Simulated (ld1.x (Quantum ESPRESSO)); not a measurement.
# An ultrasoft potential for Tb, from input to tests

Do these settings give a usable potential? It is generated, then checked for transferability, scattering, ghosts and hardness.

The numbers are computed with ld1.x (Quantum ESPRESSO) 7.5 (PBE, scalar-relativistic, spin-unpolarised reference atom).

## 1. The atom and the settings

The settings as typed:

| Property | Result |
| --- | --- |
| element | terbium (Tb, Z = 65) |
| type | ultrasoft |
| frozen core | [Xe] |
| valence charge | 11 |
| reference configuration | 4f8 5d0 6s0 6p0 (charge +3) |
| partial waves | 6s (bound, empty): rcut 2.50, rcutus 2.85 bohr; 6s channel at -1.1 Ry: rcut 2.50, rcutus 2.85 bohr; 6p (bound, empty): rcut 2.45, rcutus 3.10 bohr; 6p channel at -0.9 Ry: rcut 2.45, rcutus 3.10 bohr; 5d (bound, empty): rcut 1.60, rcutus 2.05 bohr; 5d channel at -1.45 Ry: rcut 1.60, rcutus 2.05 bohr; 4f (bound): rcut 0.60, rcutus 0.75 bohr; 4f channel at 1 Ry: rcut 0.60, rcutus 0.75 bohr |
| local potential | all-electron potential smoothed inside 2.65 bohr (lloc = -2) |
| core correction | a·sin(br)/r model core, default radius (core density twice the valence density) |
| augmentation charge | built from norm-conserving waves at rcut, not smoothed further |

An earlier all-electron run gives the scale for the radii.

All-electron outer shells of the reference configuration (PBE, scalar-relativistic, ld1.x):

```json
{"shell": "5s", "level (eV)": "-76.49", "outermost node (bohr)": "0.64", "outermost maximum (bohr)": "1.18"}
{"shell": "5p", "level (eV)": "-52.74", "outermost node (bohr)": "0.69", "outermost maximum (bohr)": "1.32"}
{"shell": "4f", "level (eV)": "-34.22", "outermost node (bohr)": "–", "outermost maximum (bohr)": "0.55"}
{"shell": "5d", "level (eV)": "-24.78", "outermost node (bohr)": "0.77", "outermost maximum (bohr)": "1.78"}
{"shell": "6s", "level (eV)": "-22.82", "outermost node (bohr)": "1.53", "outermost maximum (bohr)": "2.86"}
{"shell": "6p", "level (eV)": "-17.30", "outermost node (bohr)": "1.79", "outermost maximum (bohr)": "3.36"}
```

## 2. Generating the potential

The input, Tb.in:

```
 &input
   title='Tb', zed=65., rel=1, dft='PBE', iswitch=3,
   config='[Xe] 4f8 5d0 6s0 6p0',
   nld=4, rlderiv=3.35, eminld=-5.0, emaxld=5.0, deld=0.02
 /
 &inputp
   pseudotype=3, tm=.true., lloc=-2, rcloc=2.65,
   nlcc=.true.,
   file_pseudopw='Tb.UPF', file_wfcaegen='ae.wfc', file_wfcncgen='nc.wfc', file_beta='beta', file_chi='chi', file_wfcusgen='us.wfc'
 /
8
6S  1  0   0.00   0.00  2.50  2.85  0.0
6S  1  0   0.00  -1.10  2.50  2.85  0.0
6P  2  1   0.00   0.00  2.45  3.10  0.0
6P  2  1   0.00  -0.90  2.45  3.10  0.0
5D  3  2   0.00   0.00  1.60  2.05  0.0
5D  3  2   0.00  -1.45  1.60  2.05  0.0
4F  4  3   8.00   0.00  0.60  0.75  0.0
4F  4  3   0.00   1.00  0.60  0.75  0.0
 &test
   configts(1)='4f8 5d0 6s0 6p0'
 /
```

The run is started by

```sh
$ ld1.x < Tb.in > Tb.out
```

Output in Tb.out (without the banner and most projector matrices):

```text
     Program LD1 v.7.5
     --------------------------- All-electron run ----------------------------

     Tb
     scalar relativistic calculation

     atomic number is 65.00
     dft =PBE   lsd =0 sic =0 latt =0  beta=0.20 tr2=1.0E-14
     Exchange-correlation= PBE
                           (   1   4   3   4   0   0   0)
     mesh =1263 r(mesh) =  99.54529 a.u. xmin = -7.00 dx = 0.01250
     1 Ry =  13.60569312 eV, c = 137.03599908

     n l     nl                  e(Ry)          e(Ha)          e(eV)
     1 0     1S 1( 2.00)     -3814.1486     -1907.0743    -51894.1356
     2 0     2S 1( 2.00)      -634.2487      -317.1243     -8629.3927
     2 1     2P 1( 6.00)      -563.8012      -281.9006     -7670.9065
     3 0     3S 1( 2.00)      -142.5695       -71.2847     -1939.7564
     3 1     3P 1( 6.00)      -120.8486       -60.4243     -1644.2287
     4 0     4S 1( 2.00)       -30.1543       -15.0772      -410.2705
     4 1     4P 1( 6.00)       -22.9953       -11.4977      -312.8673
     3 2     3D 1(10.00)       -92.5635       -46.2818     -1259.3911
     5 0     5S 1( 2.00)        -5.6216        -2.8108       -76.4857
     5 1     5P 1( 6.00)        -3.8764        -1.9382       -52.7412
     4 2     4D 1(10.00)       -13.1706        -6.5853      -179.1945
     4 3     4F 1( 8.00)        -2.5153        -1.2577       -34.2226
     5 2     5D 1( 0.00)        -1.8213        -0.9107       -24.7804
     6 0     6S 1( 0.00)        -1.6772        -0.8386       -22.8188
     6 1     6P 1( 0.00)        -1.2713        -0.6357       -17.2975

     final scf error:  6.8E-15 reached in  35 iterations

     Etot =  -23414.730380 Ry,  -11707.365190 Ha, -318573.636101 eV

     Ekin =   25204.130470 Ry,   12602.065235 Ha,  342919.664612 eV
     Encl =  -57080.363384 Ry,  -28540.181692 Ha, -776617.907547 eV
     Eh   =    8971.250003 Ry,    4485.625002 Ha,  122060.074476 eV
     Exc  =    -509.747470 Ry,    -254.873735 Ha,   -6935.467641 eV

     normalization and overlap integrals

     s(1S/1S) =  1.000000  <r> =   0.0215  <r2> =    0.0006  r(max) =   0.0136
     s(2S/2S) =  1.000000  <r> =   0.0915  <r2> =    0.0099  r(max) =   0.0772
     s(2P/2P) =  1.000000  <r> =   0.0809  <r2> =    0.0080  r(max) =   0.0632
     s(3S/3S) =  1.000000  <r> =   0.2394  <r2> =    0.0655  r(max) =   0.2205
     s(3P/3P) =  1.000000  <r> =   0.2381  <r2> =    0.0657  r(max) =   0.2150
     s(4S/4S) =  1.000000  <r> =   0.5409  <r2> =    0.3302  r(max) =   0.5031
     s(4P/4P) =  1.000000  <r> =   0.5727  <r2> =    0.3731  r(max) =   0.5289
     s(3D/3D) =  1.000000  <r> =   0.2165  <r2> =    0.0551  r(max) =   0.1761
     s(5S/5S) =  1.000000  <r> =   1.2982  <r2> =    1.8918  r(max) =   1.1772
     s(5P/5P) =  1.000000  <r> =   1.5028  <r2> =    2.5514  r(max) =   1.3173
     s(4D/4D) =  1.000000  <r> =   0.6215  <r2> =    0.4481  r(max) =   0.5491
     s(4F/4F) =  1.000000  <r> =   0.8276  <r2> =    0.8867  r(max) =   0.5491
     s(5D/5D) =  1.000000  <r> =   2.1385  <r2> =    5.2550  r(max) =   1.7782
     s(6S/6S) =  1.000000  <r> =   3.0633  <r2> =   10.4338  r(max) =   2.8594
     s(6P/6P) =  1.000000  <r> =   3.6130  <r2> =   14.5535  r(max) =   3.3639

     ------------------------ End of All-electron run ------------------------

     --------------------- Generating US pseudopotential ---------------------

      Generating local potential from pseudized AE potential:
      Matching radius rcloc =   2.6500
      Enforcing V''(0)=0 (lloc=-2)

      Local pseudo, rcloc= 2.653 Estimated cut-off energy=     4.38 Ry

      Computing core charge for nlcc:

       r > 4.71 : true rho core
       r < 4.71 : rho core = a sin(br)/r    a=   0.00  b=   0.62

      Integrated core pseudo-charge :   0.01

      Wfc   6S  rcut= 2.523  Using Troullier-Martins method
      Wfc-us  6S rcutus= 2.859  Estimated cut-off energy=     5.45 Ry

      Wfc   6S  rcut= 2.523  Using Troullier-Martins method
      Wfc-us  6S rcutus= 2.859  Estimated cut-off energy=     6.27 Ry

      Wfc   6P  rcut= 2.461  Using Troullier-Martins method
      Wfc-us  6P rcutus= 3.082  Estimated cut-off energy=     7.61 Ry

      Wfc   6P  rcut= 2.461  Using Troullier-Martins method
      Wfc-us  6P rcutus= 3.082  Estimated cut-off energy=     8.08 Ry

      Wfc   5D  rcut= 1.609  Using Troullier-Martins method
      Wfc-us  5D rcutus= 2.066  Estimated cut-off energy=    26.52 Ry

      Wfc   5D  rcut= 1.609  Using Troullier-Martins method
      Wfc-us  5D rcutus= 2.066  Estimated cut-off energy=    27.40 Ry

      Wfc   4F  rcut= 0.607  Using Troullier-Martins method
      Wfc-us  4F rcutus= 0.741  Estimated cut-off energy=   281.73 Ry

      Wfc   4F  rcut= 0.607  Using Troullier-Martins method
      Wfc-us  4F rcutus= 0.741  Estimated cut-off energy=   296.06 Ry

     ------------------- End of pseudopotential generation -------------------

     [... the all-electron block is printed once more ...]


     Computing logarithmic derivative in   3.34305
     Computing logarithmic derivative in   3.34305
     Computing the partial wave expansion
     R is outside the sphere for l=    0 j= 0.00
     R is outside the sphere for l=    0 j= 0.00
     R is outside the sphere for l=    1 j= 0.00
     R is outside the sphere for l=    1 j= 0.00
     R is outside the sphere for l=    2 j= 0.00
     R is outside the sphere for l=    2 j= 0.00
     R is outside the sphere for l=    3 j= 0.00
     R is outside the sphere for l=    3 j= 0.00

     ---------------------- Testing the pseudopotential ----------------------

     Tb
     scalar relativistic calculation

     atomic number is 65.00   valence charge is 11.00
     dft =PBE   lsd =0 sic =0 latt =0  beta=0.20 tr2=1.0E-14
     mesh =1263 r(mesh) =  99.54529 xmin = -7.00 dx = 0.01250

     n l     nl             e AE (Ry)        e PS (Ry)    De AE-PS (Ry)
     4 3     4F   1( 8.00)       -2.51531       -2.51531        0.00000
     3 2     5D   1( 0.00)       -1.82132       -1.82133        0.00000
     1 0     6S   1( 0.00)       -1.67715       -1.67716        0.00000
     2 1     6P   1( 0.00)       -1.27135       -1.27135        0.00000

     eps = 2.8E-17  iter =  4

     Etot =  -23414.730380 Ry,  -11707.365190 Ha, -318573.636101 eV
     Etotps =   -87.977310 Ry,     -43.988655 Ha,   -1196.992275 eV

     Ekin =     211.317738 Ry,     105.658869 Ha,    2875.124301 eV
     Encl =    -163.334833 Ry,     -81.667417 Ha,   -2222.283620 eV
     Ehrt =      71.973105 Ry,      35.986552 Ha,     979.243975 eV
     Ecxc =     -13.942983 Ry,      -6.971492 Ha,    -189.703949 eV
     (Ecc =      -0.000560 Ry,      -0.000280 Ha,      -0.007616 eV)
     Epseu=    -193.990336 Ry,     -96.995168 Ha,   -2639.372982 eV

     ---------------------- End of pseudopotential test ----------------------
```

Wall time 1.2 s (1 thread of Neoverse-V2, shared host). This counts the later configuration tests of the new file too.

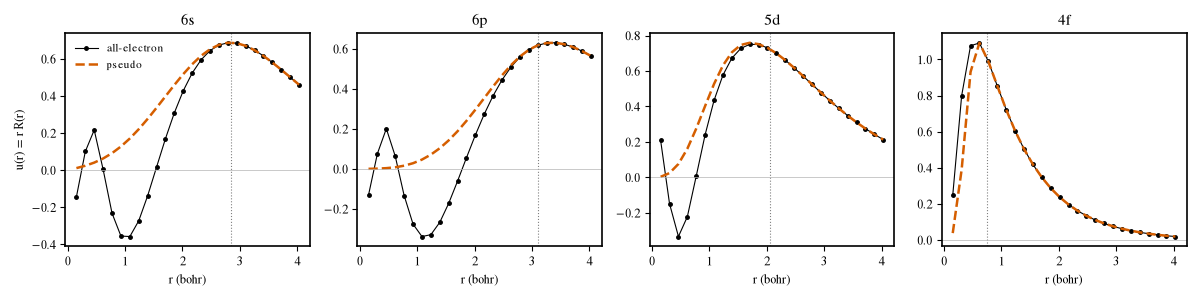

Bound waves of the atom and their pseudo partners (6s, 6p, 5d, 4f), with the matching radii dotted. The curves join 26 sampled radii, too few to resolve the innermost nodes.

## 3. Configuration tests

The input, Tb.test.in:

```
 &input
   title='Tb', zed=65., rel=1, dft='PBE', iswitch=2,
   config='[Xe] 4f8 5d0 6s0 6p0'
 /
 &test
   file_pseudo='Tb.UPF', nconf=8,
   configts(1)='4f8 5d0 6s0 6p0',
   configts(2)='4f9 5d0 6s2 6p0',
   configts(3)='4f9 5d0 6s1 6p0',
   configts(4)='4f9 5d0 6s0 6p0',
   configts(5)='4f7 5d0 6s0 6p0',
   configts(6)='4f8 5d0 6s2 6p0',
   configts(7)='4f9 5d0 6s1.5 6p0',
   configts(8)='4f9 5d0.5 6s1.5 6p0'
 /
```

The run is started by

```sh
$ ld1.x < Tb.test.in > Tb.test.out
```

Tb.test.out, the pseudopotential blocks:

```text
     ---------------------- Testing the pseudopotential ----------------------

     Tb
     scalar relativistic calculation

     atomic number is 65.00   valence charge is 11.00
     dft =PBE   lsd =0 sic =0 latt =0  beta=0.20 tr2=1.0E-14
     mesh =1263 r(mesh) =  99.54529 xmin = -7.00 dx = 0.01250

     n l     nl             e AE (Ry)        e PS (Ry)    De AE-PS (Ry)
     4 3     4F   1( 8.00)       -2.51531       -2.51531        0.00000
     3 2     5D   1( 0.00)       -1.82132       -1.82133        0.00000
     1 0     6S   1( 0.00)       -1.67715       -1.67716        0.00000
     2 1     6P   1( 0.00)       -1.27135       -1.27135        0.00000

     eps = 7.6E-16  iter =  4

     Etot =  -23414.730380 Ry,  -11707.365190 Ha, -318573.636102 eV
     Etotps =   -87.977310 Ry,     -43.988655 Ha,   -1196.992276 eV

     Ekin =     211.317739 Ry,     105.658869 Ha,    2875.124302 eV
     Encl =    -163.334834 Ry,     -81.667417 Ha,   -2222.283621 eV
     Ehrt =      71.973105 Ry,      35.986552 Ha,     979.243975 eV
     Ecxc =     -13.942983 Ry,      -6.971492 Ha,    -189.703949 eV
     (Ecc =      -0.000560 Ry,      -0.000280 Ha,      -0.007616 eV)
     Epseu=    -193.990336 Ry,     -96.995168 Ha,   -2639.372983 eV

     ---------------------- End of pseudopotential test ----------------------
```

7 tests gave no usable energy difference (4f9 5d0 6s2 6p0; 4f9 5d0 6s1 6p0; 4f9 5d0 6s0 6p0; 4f7 5d0 6s0 6p0; others); the test run stopped with "negative rho".

## 4. Scattering by logarithmic derivatives

Taken from the files of the generation run. The phase is arctan(r·u′/u) with u = r·R, unwrapped, with energies in Ry. A pole is an energy at which the radial function vanishes at the test radius. The pseudo phase is shifted by a multiple of π to meet the all-electron one at the reference energy. Levels narrower than the energy grid can be missing from the poles. The last column is the largest difference on the grid between −1 and +1 Ry.

```tsv
channel	radius (bohr)	reference (Ry)	poles AE	poles PS	window around the reference with phases within 0.05 rad (Ry)	largest difference near zero (rad)
s	3.34	-1.68	-0.47	-0.47, -0.27, 4.93	below -0.3	3.139
p	3.34	-1.27	-3.84, 0.58	-1.41, 0.64	-1.4 to 2.0	0.012
d	3.34	-1.82	-1.55, 2.47	-1.55, 2.49	below 4.9	0.003
f	3.34	-2.52	-2.50, 0.84	-2.50, 0.84	below 2.5	0.015
```

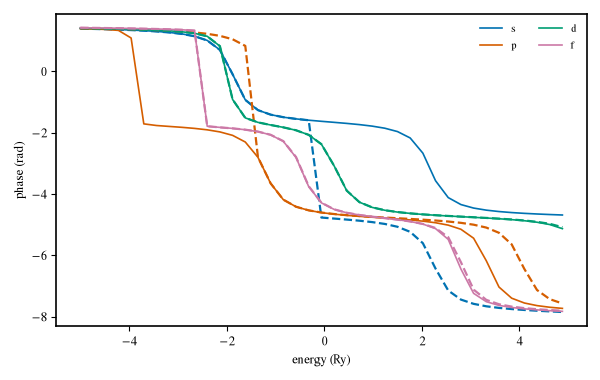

All-electron (solid) and pseudo (dashed) phases against energy.

## 5. Plane-wave convergence, by spherical Bessel functions

A separate test, outside the generator: the pseudo-atom's Hamiltonian at the reference potential is diagonalised in spherical Bessel functions j_l(qr) that vanish at 20 bohr, with q² up to the cutoff.

All-electron valence levels (Ry): 6s -1.6771, 6p -1.2713, 5d -1.8213, 4f -2.5153. The lowest levels of each channel (Ry) by cutoff; the last column sums, over occupied levels, occupation times the distance from the level at 400 Ry. A positive value at high cutoff is not a bound level.

| cutoff (Ry) | s #1 | p #1 | p #2 | d #1 | f #1 | Σ f·Δε (mRy) |
| --- | --- | --- | --- | --- | --- | --- |
| 8 | -1.6768 | -1.2712 | -1.2602 | -1.6500 | -0.6890 | 14608.1 |
| 18 | -1.6772 | -1.3216 | -1.2713 | -1.8160 | -0.7238 | 14329.6 |
| 35 | -1.6772 | -1.3225 | -1.2713 | -1.8212 | -0.7544 | 14084.7 |
| 55 | -1.6772 | -1.3226 | -1.2713 | -1.8213 | -0.7760 | 13912.4 |
| 90 | -1.6772 | -1.3226 | -1.2713 | -1.8214 | -0.8708 | 13153.5 |
| 140 | -1.6772 | -1.3226 | -1.2713 | -1.8214 | -1.8042 | 5686.4 |
| 230 | -1.6772 | -1.3226 | -1.2713 | -1.8214 | -2.5065 | 68.2 |
| 400 | -1.6772 | -1.3226 | -1.2713 | -1.8214 | -2.5150 | 0.0 |

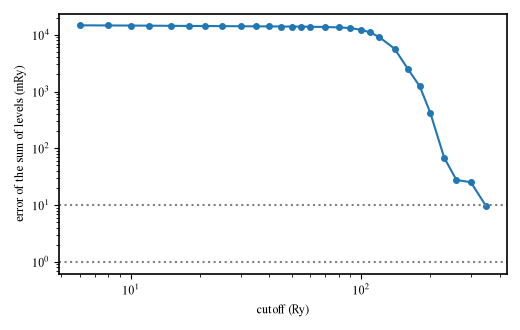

Occupation-weighted error of the valence levels against the cutoff; the dotted lines mark 10 and 1 mRy.

The sum stays within 10 mRy only somewhere over 300 Ry and within 1 mRy only somewhere over 300 Ry. The sum leaves out empty levels, which can need more. Ghost test: ghost state, bound below the all-electron valence or empty levels of the same l: p at -18.0 eV.

## 6. What came out

| quantity | value |
| --- | --- |
| cutoffs for 10 and 1 mRy, occupied levels | over 300 Ry and over 300 Ry |
| bound ghosts | p at -18.00 eV |
| configuration tests | no usable energy difference |
| largest phase difference near zero energy, channels read | 3.139 rad |
| lowest eigenvalue of the overlap (Bessel basis) | 0.385 (s) |

In words: It has a bound ghost (p), a state that the atom doesn't have, and that rules the file out. The test run broke off, so later configurations gave nothing; no test gave an energy difference. The potential is very hard: the looser tolerance needs over 300 Ry. Near zero energy the largest phase difference among the channels read is 3.14 rad, in the s channel. A step near π is an extra or missing state, not a misfit of shape. These are tests on the free atom; a crystal test is still owed.
